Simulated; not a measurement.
# Geometry relaxation of Bi2S2O (part 1 of 3)

- system: Bi2S2O (P1, 10 atoms in the cell)
- method: DFT, PBEsol, plane waves, PAW, no spin polarisation

The structure was built on a prototype by a generator; it need not be a known phase. Figures and captions count atoms from 1; the log counts them from 0 in places.

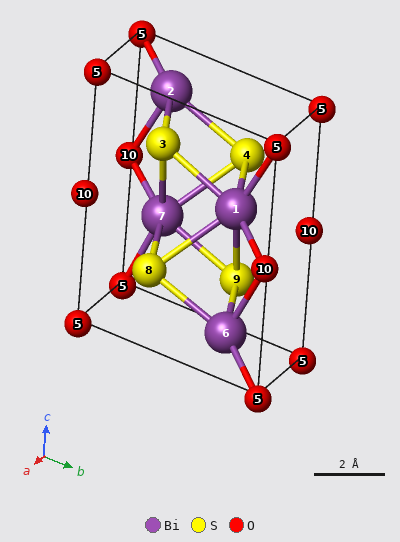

The structure as given in the input (ball-and-stick view of the cell of the calculation, set on other vectors, seen slightly off an axis; atoms are numbered from 1 in the order of the input). An atom can appear more than once, as a periodic image.

Key numbers:

```csv
quantity,value
outcome,converged
space group (tolerance 0.01 Å),P1 (1)
electrons treated,96
free energy,−53629.4739 eV
Fermi energy,8.524 eV
pressure,0.02 GPa
final volume,223.41 Å³
largest force (length of the vector) at the end,0.005 eV/Å
final cell,"a = 6.095 Å, b = 11.320 Å, c = 5.659 Å, α = 141.80°, β = 83.83°, γ = 108.02°"
hardware,"2 threads of Intel Xeon @ 2.50GHz (Skylake/Cascade Lake), 12 GiB of memory available, shared host"
wall time,19 min (CPU time 37 min)
peak memory,1.4 GiB
```

Remarks:

Spin–orbit coupling is left out, which matters for Bi.

Input:
```yaml
crystal:
  lattice:
    - [-1.8125715175, 4.0696180431, 3.4197212721]
    - [3.6383577468, -8.0066145981, 6.6807093125]
    - [1.8263219018, 4.0093700872, -3.3367075252]
  atoms:
    - { symbol: Bi, position: [0.24703563, 0.3724344147, 0.5045557851] }
    - { symbol: Bi, position: [0.7617346769, 0.1375347506, 0.511813547] }
    - { symbol: S, position: [0.6840217474, 0.2557992966, 0.1949295138] }
    - { symbol: S, position: [0.3127557849, 0.2483357735, 0.7943600087] }
    - { symbol: O, position: [-0.0051345585, 0.0150587275, 0.0370997312] }
    - { symbol: Bi, position: [0.2512678632, 0.8649014746, 0.4934301925] }
    - { symbol: Bi, position: [0.7590236482, 0.6314093097, 0.4965655851] }
    - { symbol: S, position: [0.7035471315, 0.7631046265, 0.2177765161] }
    - { symbol: S, position: [0.3184773465, 0.7449898345, 0.7811075204] }
    - { symbol: O, position: [0.0114420884, 0.501566467, 0.0156536144] }
kpoints:
  mp_grid: { grid: [6, 6, 6] }
hamiltonian:
  xc: pbesol
scf:
  occupations: { method: fermi_dirac, width: 0.05 }
relax:
  f_tol: 0.01
  cell: {}
  max_steps: 120
```

Launched with:
```bash
dft run input.yaml --threads 2 --pin off --max-ram 2211MiB --backend cpu --events-out ev --progress --plain --runs-dir out
```

Log:
```
Engine: dft, x86_64-unknown-linux-gnu
Pseudopotentials: kind: paw
Pseudopotential: Bi, paw, valence charge 15, recommended cutoff 420 eV (normal), Bi.paw
Pseudopotential: S, paw, valence charge 6, recommended cutoff 420 eV (normal), S.paw
Pseudopotential: O, paw, valence charge 6, recommended cutoff 420 eV (normal), O.paw
Functional definition: PBEsol
  exchange = pbesol_x
  correlation = pbesol_c
Crystal: 10 atoms, lattice volume = 199.077 Å³
Basis set: ecut = 420 eV, 3913 PW (Γ), exchange–correlation on 80×150×80 points (8 copies of the dense FFT grid, shifted against one another)
Bands: 58, of which v1, the nominal top of the filled ones, is band 48 counted from 1 (47 counted from 0)
Symmetry: 1 space group operations
Space group: P1 (ITA 1), of the structure as read, at distance tolerance 5.8e-5 Å
k-points: 112 of 216 (time reversal used)
Non-local potential: Bi, projectors of the file, l = 0: 2, l = 1: 2, l = 2: 2, l = 3: 2
Non-local potential: S, projectors of the file, l = 0: 2, l = 1: 2, l = 2: 2
Non-local potential: O, projectors of the file, l = 0: 2, l = 1: 2, l = 2: 1
PAW form: soft (Blöchl's): semilocal exchange-correlation on the pseudo side does not see the compensation charge
PAW frozen core: Bi, regenerated for the run's functional, and the local potential with it (the file was generated under x = pbe(κ = 0.804, μ = 0.2195149727645171), c = pbe(β = 0.06672455060314922))
PAW frozen core: S, regenerated for the run's functional, and the local potential with it (the file was generated under x = pbe(κ = 0.804, μ = 0.2195149727645171), c = pbe(β = 0.06672455060314922))
PAW frozen core: O, regenerated for the run's functional, and the local potential with it (the file was generated under x = pbe(κ = 0.804, μ = 0.2195149727645171), c = pbe(β = 0.06672455060314922))
PAW one-centre angular grid: Bi, 590 points (default); XC on 64 Gauss nodes
PAW one-centre angular grid: S, 110 points (default); XC on 64 Gauss nodes
PAW one-centre angular grid: O, 110 points (default); XC on 64 Gauss nodes
Initial density: superposition of atomic densities (neutral atoms: chi_scale 0, normalization atom), corrected by the library's trained network
Initial wavefunctions: pseudopotential atomic-orbital guess
Functional: x = pbesol(κ = 0.804, μ = 0.12345679012345678), c = pbesol(β = 0.046)
SCF iter   1: F=—  HF=-53628.670601 eV  |F-HF|=—  |Δ(HF+E_count)|=         —  Δρ=7.94e-3  dr2=1.33e-1  ethr=1.77e-3  ⟨swp⟩=7.1  Hψ=25884  notcnv=0  defer=9
preconditioner: auto → Resta (q_TF=auto, 2.416 Å⁻¹)  ε∞=3.6  [insulator: Δε(μ)=0.247 eV  Ē_g=16.078 eV  σ=0.050 eV  W_gap=0.82  n_scr=38 (ndim 8)  ℏωp=25.8 eV  f_vac=0.000  D(μ)=0.22/eV (n_scr^D=0)  ε∞_Penn≈3.6]
SCF iter   2: F=—  HF=-53628.641864 eV  |F-HF|=—  |Δ(HF+E_count)|=   2.87e-2  Δρ=3.23e-3  dr2=2.72e-2  ethr=1.38e-4  ⟨swp⟩=2.0  Hψ=8463  notcnv=0  defer=330
SCF iter   3: F=—  HF=-53628.636195 eV  |F-HF|=—  |Δ(HF+E_count)|=   5.67e-3  Δρ=5.36e-4  dr2=8.41e-4  ethr=2.84e-5  ⟨swp⟩=2.0  Hψ=8137  notcnv=0  defer=330
SCF iter   4: F=—  HF=-53628.636135 eV  |F-HF|=—  |Δ(HF+E_count)|=   5.93e-5  Δρ=1.09e-4  dr2=2.05e-5  ethr=8.76e-7  ⟨swp⟩=2.0  Hψ=8722  notcnv=0  defer=330
SCF iter   5: F=—  HF=-53628.636176 eV  |F-HF|=—  |Δ(HF+E_count)|=   4.13e-5  Δρ=3.01e-5  dr2=1.97e-6  ethr=2.13e-8  ⟨swp⟩=3.0  Hψ=12526  notcnv=0  defer=330
SCF iter   6: F=-53628.636177 eV  HF=-53628.636177 eV  |F-HF|=3.16e-9  |Δ(HF+E_count)|=   6.89e-7  Δρ=5.66e-6  dr2=8.08e-8  ethr=1.04e-10  ⟨swp⟩=4.0  Hψ=27236  notcnv=0
SCF 1 converged in 6 iterations: F = -53628.636177 eV  dr2 = 8.08e-8
  greatest PAW one-centre occupation: 0.990 electrons in one spin orbital (limit 2), on the Bi atom at site 1 (counted from 0), in its partial waves of l = 2
relax step   1: F+E_penalty+E_count = -53628.63617716 eV  Δ(F+E_penalty+E_count) = +0.000e0 eV  max|allowed force component| = 5.216e-1 eV/Å  Δτ_max = 0.0000 Å  P = -1.067 GPa  Ω = 199.077 Å³  (6 SCF iters, dr2 threshold 1.00e-7 eV, accepted)
Crystal: 10 atoms, lattice volume = 195.030 Å³
Basis set: ecut = 420 eV, 3837 PW (Γ), exchange–correlation on 80×150×80 points (8 copies of the dense FFT grid, shifted against one another)
Initial density: handed on by an earlier stage of this run
Initial wavefunctions: those handed on with the density
iter 1 solved again at ethr=1.28e-4 eV; its pass at ethr=3.10e-3 eV (dr2=1.23e-1 eV) is discarded
SCF iter   1: F=—  HF=-53628.732033 eV  |F-HF|=—  |Δ(HF+E_count)|=         —  Δρ=1.14e-2  dr2=1.23e-1  ethr=1.28e-4  ⟨swp⟩=2.3  Hψ=37630  notcnv=0
preconditioner: auto → Resta (q_TF=auto, 2.424 Å⁻¹)  ε∞=3.6  [insulator: Δε(μ)=0.237 eV  Ē_g=16.295 eV  σ=0.050 eV  W_gap=0.63  n_scr=36 (ndim 8)  ℏωp=26.1 eV  f_vac=0.000  D(μ)=0.16/eV (n_scr^D=0)  ε∞_Penn≈3.6]
SCF iter   2: F=—  HF=-53628.709705 eV  |F-HF|=—  |Δ(HF+E_count)|=   2.23e-2  Δρ=5.63e-3  dr2=3.18e-2  ethr=1.28e-4  ⟨swp⟩=2.0  Hψ=7675  notcnv=0
SCF iter   3: F=—  HF=-53628.704415 eV  |F-HF|=—  |Δ(HF+E_count)|=   5.29e-3  Δρ=6.93e-4  dr2=9.75e-4  ethr=3.31e-5  ⟨swp⟩=2.4  Hψ=9399  notcnv=0
SCF iter   4: F=—  HF=-53628.704453 eV  |F-HF|=—  |Δ(HF+E_count)|=   3.83e-5  Δρ=1.49e-4  dr2=3.64e-5  ethr=1.02e-6  ⟨swp⟩=2.7  Hψ=11533  notcnv=0
SCF iter   5: F=—  HF=-53628.704464 eV  |F-HF|=—  |Δ(HF+E_count)|=   1.05e-5  Δρ=3.00e-5  dr2=1.85e-6  ethr=3.79e-8  ⟨swp⟩=2.6  Hψ=11838  notcnv=0
SCF iter   6: F=-53628.704464 eV  HF=-53628.704464 eV  |F-HF|=3.70e-9  |Δ(HF+E_count)|=   5.57e-7  Δρ=6.20e-6  dr2=9.24e-8  ethr=1.04e-9  ⟨swp⟩=5.0  Hψ=24119  notcnv=0
SCF 2 converged in 6 iterations: F = -53628.704464 eV  dr2 = 9.24e-8
[... from here on the iterations of each SCF are left out, up to the last one ...]
relax step   2: F+E_penalty+E_count = -53628.70446408 eV  Δ(F+E_penalty+E_count) = -6.829e-2 eV  max|allowed force component| = 1.120e0 eV/Å  Δτ_max = 0.1720 Å  P = +1.867 GPa  Ω = 195.030 Å³  energy of the carried Pulay correction = +3.953e-3 eV  (6 SCF iters, dr2 threshold 1.00e-6 eV, accepted)
Crystal: 10 atoms, lattice volume = 197.729 Å³
Basis set: ecut = 420 eV, 3879 PW (Γ), exchange–correlation on 80×150×80 points (8 copies of the dense FFT grid, shifted against one another)
preconditioner: auto → Resta (q_TF=auto, 2.419 Å⁻¹)  ε∞=3.6  [insulator: Δε(μ)=0.421 eV  Ē_g=16.193 eV  σ=0.050 eV  W_gap=0.70  n_scr=36 (ndim 8)  ℏωp=25.9 eV  f_vac=0.000  D(μ)=0.16/eV (n_scr^D=0)  ε∞_Penn≈3.6]
SCF 3 converged in 6 iterations: F = -53628.902095 eV  dr2 = 2.41e-8
relax step   3: F+E_penalty+E_count = -53628.90209526 eV  Δ(F+E_penalty+E_count) = -1.976e-1 eV  max|allowed force component| = 2.927e-1 eV/Å  Δτ_max = 0.0575 Å  P = -0.085 GPa  Ω = 197.729 Å³  energy of the carried Pulay correction = +1.307e-3 eV  (6 SCF iters, dr2 threshold 1.00e-6 eV, accepted)
Crystal: 10 atoms, lattice volume = 204.835 Å³
Basis set: ecut = 420 eV, 4017 PW (Γ), exchange–correlation on 80×150×80 points (8 copies of the dense FFT grid, shifted against one another)
preconditioner: auto → Resta (q_TF=auto, 2.405 Å⁻¹)  ε∞=3.5  [insulator: Δε(μ)=0.345 eV  Ē_g=16.191 eV  σ=0.050 eV  W_gap=0.85  n_scr=38 (ndim 8)  ℏωp=25.4 eV  f_vac=0.006  D(μ)=0.05/eV (n_scr^D=0)  ε∞_Penn≈3.5]
SCF 4 converged in 6 iterations: F = -53629.138486 eV  dr2 = 2.88e-8
relax step   4: F+E_penalty+E_count = -53629.13848571 eV  Δ(F+E_penalty+E_count) = -2.364e-1 eV  max|allowed force component| = 5.038e-1 eV/Å  Δτ_max = 0.1335 Å  P = -0.969 GPa  Ω = 204.835 Å³  energy of the carried Pulay correction = -5.488e-3 eV  (6 SCF iters, dr2 threshold 1.00e-6 eV, accepted)
Crystal: 10 atoms, lattice volume = 203.663 Å³
Basis set: ecut = 420 eV, 3991 PW (Γ), exchange–correlation on 80×150×80 points (8 copies of the dense FFT grid, shifted against one another)
preconditioner: auto → Resta (q_TF=auto, 2.407 Å⁻¹)  ε∞=3.5  [insulator: Δε(μ)=0.371 eV  Ē_g=16.257 eV  σ=0.050 eV  W_gap=0.92  n_scr=38 (ndim 8)  ℏωp=25.5 eV  f_vac=0.008  D(μ)=0.03/eV (n_scr^D=0)  ε∞_Penn≈3.5]
SCF 5 converged in 6 iterations: F = -53629.235474 eV  dr2 = 1.19e-8
relax step   5: F+E_penalty+E_count = -53629.23547355 eV  Δ(F+E_penalty+E_count) = -9.699e-2 eV  max|allowed force component| = 3.396e-1 eV/Å  Δτ_max = 0.0405 Å  P = +0.660 GPa  Ω = 203.663 Å³  energy of the carried Pulay correction = -4.384e-3 eV  (6 SCF iters, dr2 threshold 1.00e-6 eV, accepted)
Crystal: 10 atoms, lattice volume = 221.135 Å³
Basis set: ecut = 420 eV, 4315 PW (Γ), exchange–correlation on 80×150×80 points (8 copies of the dense FFT grid, shifted against one another)
preconditioner: auto → Resta (q_TF=auto, 2.374 Å⁻¹)  ε∞=3.3  [insulator: Δε(μ)=0.466 eV  Ē_g=16.273 eV  σ=0.050 eV  W_gap=0.98  n_scr=44 (ndim 8)  ℏωp=24.5 eV  f_vac=0.050  D(μ)=0.00/eV (n_scr^D=0)  ε∞_Penn≈3.3]
SCF 6 converged in 8 iterations: F = -53629.338448 eV  dr2 = 7.21e-7
relax step   6: F+E_penalty+E_count = -53629.33844849 eV  Δ(F+E_penalty+E_count) = -1.030e-1 eV  max|allowed force component| = 2.364e-1 eV/Å  Δτ_max = 0.1707 Å  P = -0.562 GPa  Ω = 221.135 Å³  energy of the carried Pulay correction = -2.021e-2 eV  (8 SCF iters, dr2 threshold 1.00e-6 eV, accepted)
Crystal: 10 atoms, lattice volume = 217.664 Å³
Basis set: ecut = 420 eV, 4241 PW (Γ), exchange–correlation on 80×150×80 points (8 copies of the dense FFT grid, shifted against one another)
preconditioner: auto → Resta (q_TF=auto, 2.380 Å⁻¹)  ε∞=3.3  [insulator: Δε(μ)=0.375 eV  Ē_g=16.200 eV  σ=0.050 eV  W_gap=0.95  n_scr=40 (ndim 8)  ℏωp=24.7 eV  f_vac=0.037  D(μ)=0.01/eV (n_scr^D=0)  ε∞_Penn≈3.3]
SCF 7 converged in 6 iterations: F = -53629.380484 eV  dr2 = 9.80e-7
relax step   7: F+E_penalty+E_count = -53629.38048386 eV  Δ(F+E_penalty+E_count) = -4.204e-2 eV  max|allowed force component| = 9.197e-2 eV/Å  Δτ_max = 0.0571 Å  P = -0.611 GPa  Ω = 217.664 Å³  energy of the carried Pulay correction = -1.717e-2 eV  (6 SCF iters, dr2 threshold 1.00e-6 eV, accepted)
Crystal: 10 atoms, lattice volume = 217.969 Å³
Basis set: ecut = 420 eV, 4259 PW (Γ), exchange–correlation on 80×150×80 points (8 copies of the dense FFT grid, shifted against one another)
preconditioner: auto → Resta (q_TF=auto, 2.380 Å⁻¹)  ε∞=3.3  [insulator: Δε(μ)=0.417 eV  Ē_g=16.213 eV  σ=0.050 eV  W_gap=0.97  n_scr=42 (ndim 8)  ℏωp=24.6 eV  f_vac=0.038  D(μ)=0.01/eV (n_scr^D=0)  ε∞_Penn≈3.3]
SCF 8 converged in 6 iterations: F = -53629.388915 eV  dr2 = 6.47e-7
relax step   8: F+E_penalty+E_count = -53629.38891459 eV  Δ(F+E_penalty+E_count) = -8.431e-3 eV  max|allowed force component| = 8.748e-2 eV/Å  Δτ_max = 0.0233 Å  P = -0.539 GPa  Ω = 217.969 Å³  energy of the carried Pulay correction = -1.744e-2 eV  (6 SCF iters, dr2 threshold 1.00e-6 eV, accepted)
Crystal: 10 atoms, lattice volume = 219.022 Å³
Basis set: ecut = 420 eV, 4275 PW (Γ), exchange–correlation on 80×150×80 points (8 copies of the dense FFT grid, shifted against one another)
preconditioner: auto → Resta (q_TF=auto, 2.378 Å⁻¹)  ε∞=3.3  [insulator: Δε(μ)=0.449 eV  Ē_g=16.202 eV  σ=0.050 eV  W_gap=0.98  n_scr=42 (ndim 8)  ℏωp=24.6 eV  f_vac=0.039  D(μ)=0.01/eV (n_scr^D=0)  ε∞_Penn≈3.3]
SCF 9 converged in 6 iterations: F = -53629.398849 eV  dr2 = 6.68e-7
relax step   9: F+E_penalty+E_count = -53629.39884870 eV  Δ(F+E_penalty+E_count) = -9.934e-3 eV  max|allowed force component| = 1.281e-1 eV/Å  Δτ_max = 0.0370 Å  P = -0.711 GPa  Ω = 219.022 Å³  energy of the carried Pulay correction = -1.837e-2 eV  (6 SCF iters, dr2 threshold 1.00e-6 eV, accepted)
Crystal: 10 atoms, lattice volume = 221.280 Å³
Basis set: ecut = 420 eV, 4327 PW (Γ), exchange–correlation on 80×150×80 points (8 copies of the dense FFT grid, shifted against one another)
preconditioner: auto → Resta (q_TF=auto, 2.374 Å⁻¹)  ε∞=3.3  [insulator: Δε(μ)=0.761 eV  Ē_g=16.257 eV  σ=0.050 eV  W_gap=1.00  n_scr=44 (ndim 8)  ℏωp=24.5 eV  f_vac=0.042  D(μ)=0.00/eV (n_scr^D=0)  ε∞_Penn≈3.3]
SCF 10 converged in 8 iterations: F = -53629.418595 eV  dr2 = 1.74e-7
relax step  10: F+E_penalty+E_count = -53629.41859497 eV  Δ(F+E_penalty+E_count) = -1.975e-2 eV  max|allowed force component| = 9.509e-2 eV/Å  Δτ_max = 0.1019 Å  P = +0.306 GPa  Ω = 221.280 Å³  energy of the carried Pulay correction = -2.034e-2 eV  (8 SCF iters, dr2 threshold 1.00e-6 eV, accepted)
Crystal: 10 atoms, lattice volume = 222.929 Å³
Basis set: ecut = 420 eV, 4355 PW (Γ), exchange–correlation on 80×150×80 points (8 copies of the dense FFT grid, shifted against one another)
preconditioner: auto → Resta (q_TF=auto, 2.371 Å⁻¹)  ε∞=3.3  [insulator: Δε(μ)=0.762 eV  Ē_g=16.223 eV  σ=0.050 eV  W_gap=1.00  n_scr=46 (ndim 8)  ℏωp=24.4 eV  f_vac=0.041  D(μ)=0.00/eV (n_scr^D=0)  ε∞_Penn≈3.3]
SCF 11 converged in 6 iterations: F = -53629.421916 eV  dr2 = 3.10e-7
relax step  11: F+E_penalty+E_count = -53629.42191640 eV  Δ(F+E_penalty+E_count) = -3.321e-3 eV  max|allowed force component| = 4.799e-2 eV/Å  Δτ_max = 0.0181 Å  P = -0.087 GPa  Ω = 222.929 Å³  energy of the carried Pulay correction = -2.176e-2 eV  (6 SCF iters, dr2 threshold 1.00e-6 eV, accepted)
Crystal: 10 atoms, lattice volume = 219.322 Å³
Basis set: ecut = 420 eV, 4271 PW (Γ), exchange–correlation on 80×150×80 points (8 copies of the dense FFT grid, shifted against one another)
preconditioner: auto → Resta (q_TF=auto, 2.377 Å⁻¹)  ε∞=3.3  [insulator: Δε(μ)=0.574 eV  Ē_g=16.227 eV  σ=0.050 eV  W_gap=0.99  n_scr=42 (ndim 8)  ℏωp=24.6 eV  f_vac=0.036  D(μ)=0.00/eV (n_scr^D=0)  ε∞_Penn≈3.3]
SCF 12 converged in 8 iterations: F = -53629.423043 eV  dr2 = 1.18e-8
relax step  12: F+E_penalty+E_count = -53629.42304306 eV  Δ(F+E_penalty+E_count) = -1.127e-3 eV  max|allowed force component| = 8.725e-2 eV/Å  Δτ_max = 0.0618 Å  P = -0.046 GPa  Ω = 219.322 Å³  energy of the carried Pulay correction = -1.863e-2 eV  (8 SCF iters, dr2 threshold 1.46e-7 eV, rejected (line search))
```
